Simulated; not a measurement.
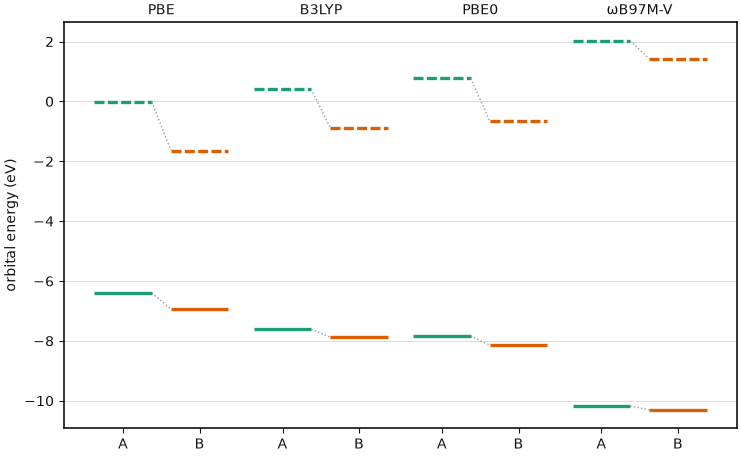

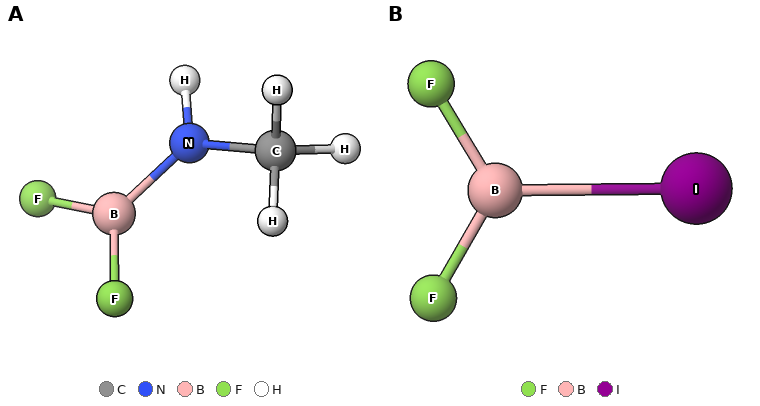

One change: A, CH₄BF₂N (SMILES CNB(F)F), becomes B, BIF₂ (SMILES FB(F)I). CH₄N (bound through N) on B is replaced by I. HOMO (solid) and LUMO (dashed) computed in def2-TZVPP at PBE0-D4/def2-TZVP geometries, both minima by their frequencies, gas phase. Empty levels above zero depend strongly on the basis.

### What does the change do to HOMO and LUMO?

PBE: the HOMO falls by 0.54 eV, the LUMO falls by 1.62 eV, and the separation goes from 6.38 to 5.29 eV. B3LYP: the HOMO falls by 0.27 eV, the LUMO falls by 1.29 eV, and the separation goes from 8.02 to 6.99 eV. PBE0: the HOMO falls by 0.31 eV, the LUMO falls by 1.44 eV, and the separation goes from 8.61 to 7.48 eV. ωB97M-V: the HOMO falls by 0.12 eV, the LUMO falls by 0.60 eV, and the separation goes from 12.20 to 11.72 eV.

### Do the functionals agree on the effect?

They agree on the direction for both levels; the HOMO shift lies between −0.54 and −0.12 eV and the LUMO shift between −1.62 and −0.60 eV, while the separations themselves differ by up to 6.4 eV between functionals.

Note: core potentials past krypton; spin-orbit coupling is left out, and with I it can shift these values; one conformer of each flexible molecule.
